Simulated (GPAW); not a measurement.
# Across a slab of NaF

NaF (space group Fm3̄m, No. 225), a = 4.663 Å. An unrelaxed 9.3 Å thick slab with its faces normal to [001] was run with PBE in GPAW. The curves are averages over planes parallel to the faces: above, the electron density less that of free spherical atoms; below, what this does to the electrostatic potential. Grey lines mark the atomic planes; the vacuum lies on both sides.

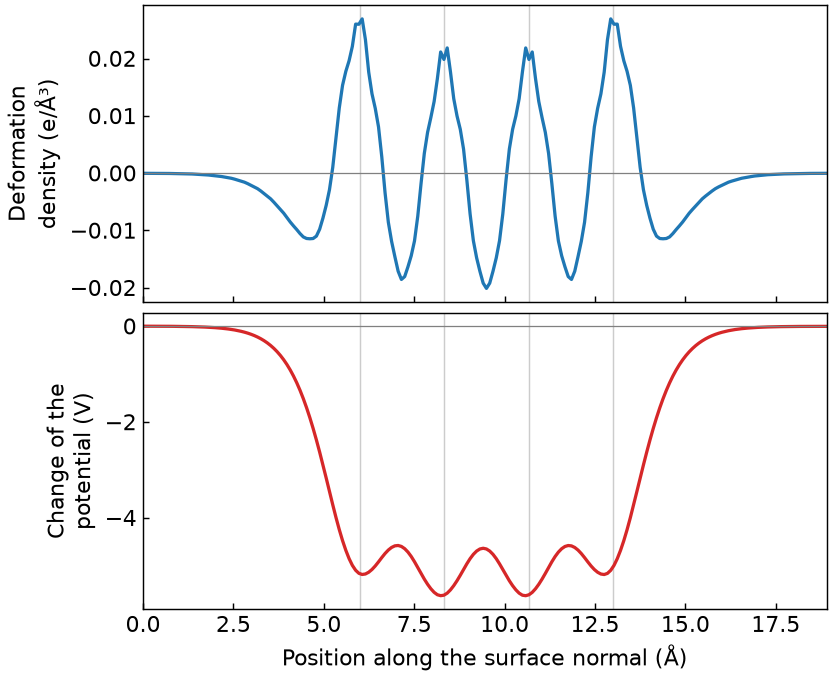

Averaged over the slab the potential changes by −5.10 V. Superposed free atoms alone have a mean inner potential of 12.49 V, so the slab comes to 7.39 V. The inner potential measures how far the electron clouds reach out, and bonding draws them in. An electron wave that passes through is shifted in phase by this potential, which is how electron holography measures it.

Unless a measurement is named, the values are calculated.

What the underlying runs cost (GPAW, PBE, NaF, cutoff 550 eV), all on 4 MPI ranks of Arm Neoverse V1, shared host:

| run | atoms | k-mesh | wall time |
| --- | --- | --- | --- |
| SCF and density | 2 | 7×7×7 | 4.5 s |
| slab of the crystal | – | 4×4×1 | 42 s |
